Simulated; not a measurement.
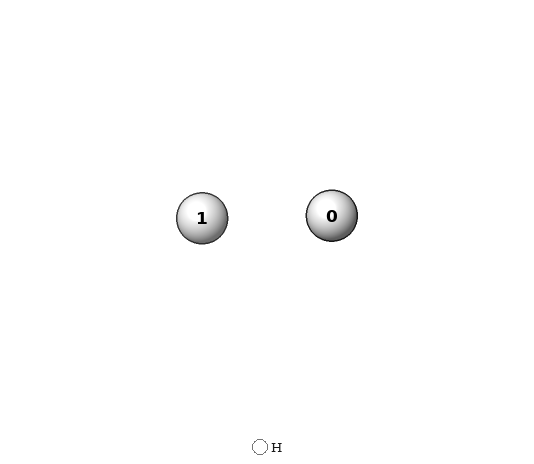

The picture shows the input geometry. Atoms are numbered from 0, in the order of the input.

Input file:

```yaml
crystal:
  periodic: [false, false, false]
  atoms:
    - {symbol: H, position_ang: [0.000000, -0.000000, -0.035158]}
    - {symbol: H, position_ang: [-0.000000, 0.000000, 1.062068]}
basis:
  gaussian: {orbitals: def2-SVP}
total_charge: 1
magnetization: {spin_polarized: true, initial_magnetization: 1}
hamiltonian: {xc: {name: PBE}}
md: {timestep: 1 fs, n_steps: 30, ensemble: nvt_langevin, temperature: 1500, initial_velocities: maxwell_boltzmann, friction: 0.01, seed: 78}
```

It was started with:

```sh
dft run in.yaml --threads 2 --pin off --events-out ev --progress --plain --max-ram 20480MiB --backend cpu
```

Output (its end):

```
mean field -16.54153755 eV, -0.6078902928 hartree, gradient 4.7e-5 eV, S^2 0.750000; 0 other end points of the search recorded, 0 dependent functions left out
the calculation of the forces begins
reference -16.54155662 eV, -0.6078909933 hartree; 1, 0 occupied and 9, 10 virtual orbitals, 107 factors
md step    27: t =    27.00 fs  T =   496.0 K  F+E_penalty+E_count = -16.54153755 eV  E_kin = 0.128216 eV  (10 SCF iters)
these checks for a lower state are left out or cut short: starts, cluster_reference, orbital_swaps, neighbouring_geometries, increment
107 factors; integrals over basis functions are off by at most 2.2e-4 eV
mean field -16.54130770 eV, -0.6078818458 hartree, gradient 1.5e-7 eV, S^2 0.750000; 0 other end points of the search recorded, 0 dependent functions left out
the calculation of the forces begins
reference -16.54132685 eV, -0.6078825497 hartree; 1, 0 occupied and 9, 10 virtual orbitals, 107 factors
md step    28: t =    28.00 fs  T =   463.5 K  F+E_penalty+E_count = -16.54130770 eV  E_kin = 0.119817 eV  (14 SCF iters)
these checks for a lower state are left out or cut short: starts, cluster_reference, orbital_swaps, neighbouring_geometries, increment
107 factors; integrals over basis functions are off by at most 2.4e-4 eV
mean field -16.53692479 eV, -0.6077207771 hartree, gradient 2.1e-7 eV, S^2 0.750000; 0 other end points of the search recorded, 0 dependent functions left out
the calculation of the forces begins
reference -16.53694411 eV, -0.6077214870 hartree; 1, 0 occupied and 9, 10 virtual orbitals, 107 factors
md step    29: t =    29.00 fs  T =   509.6 K  F+E_penalty+E_count = -16.53692479 eV  E_kin = 0.131747 eV  (14 SCF iters)
these checks for a lower state are left out or cut short: starts, cluster_reference, orbital_swaps, neighbouring_geometries, increment
107 factors; integrals over basis functions are off by at most 2.7e-4 eV
mean field -16.52795786 eV, -0.6073912482 hartree, gradient 3.3e-7 eV, S^2 0.750000; 0 other end points of the search recorded, 0 dependent functions left out
the calculation of the forces begins
reference -16.52797742 eV, -0.6073919671 hartree; 1, 0 occupied and 9, 10 virtual orbitals, 107 factors
107 factors; integrals over basis functions are off by at most 2.7e-4 eV
mean field -16.52795786 eV, -0.6073912482 hartree, gradient 3.3e-7 eV, S^2 0.750000; 1 other end points of the search recorded, 0 dependent functions left out
the calculation of the forces begins
reference -16.52797742 eV, -0.6073919671 hartree; 1, 0 occupied and 9, 10 virtual orbitals, 107 factors
md step    30: t =    30.00 fs  T =   404.8 K  F+E_penalty+E_count = -16.52795786 eV  E_kin = 0.104649 eV  (14 SCF iters)
Total energy: -16.52797742 eV, -0.6073919671 hartree
Atom 0 at     0.558447    -0.068287     0.320567 Å, force    -0.290116     0.177288     0.221704 eV/Å
Atom 1 at    -0.295481     0.453541     0.973129 Å, force     0.290116    -0.177288    -0.221704 eV/Å
Dipole moment:    -0.000000     0.000000     0.000000 e Å
```

The calculation finished and met its thresholds.

Run time: the run behind this (2 atoms in its input) took 1.9 s (wall time) on 2 threads of AMD EPYC 7R13. The host was shared, and the program was a development build.
